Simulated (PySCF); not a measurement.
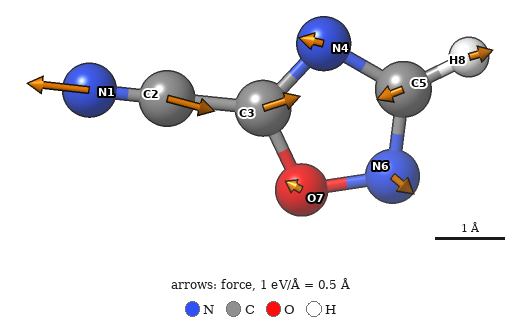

Starting geometry of C3HN3O with the computed forces as orange arrows. Style: ball-and-stick. Shown at a tilt.

The start comes from GFN2-xTB.

Computed with PBE0-D3(BJ)/def2-SVP geometry optimisation, gas phase (PySCF 2.14.0, density-fitted response routines). 

> Is this structure relaxed? If not, where do the atoms go?

It isn't relaxed: the largest force vector, on N1, is 1.87 eV/Å. The final displacements follow the starting forces only in part (cosine between the two patterns 0.38). The energy falls by 1.08 kcal/mol in 5 geometry steps. N1 moves most after the best rigid fit: 0.042 Å. Largest moves by element: N 0.042 Å, H 0.040 Å, C 0.031 Å, O 0.031 Å. Among the contacts that change: C5–H8 1.069 → 1.089 Å, N6–O7 1.344 → 1.359 Å, N1–C2 1.143 → 1.157 Å, C2–C3 1.412 → 1.425 Å. Among the angles between lasting bonds that change: C2–C3–O7 121.1° → 118.3°.

The PBE0-D3(BJ)/def2-SVP geometry optimisation behind this (8 atoms in its input) needed 18 s of wall time on one thread of Arm Neoverse V2, with a peak memory of 0.41 GiB. The host was shared with other jobs, which can slow a run.
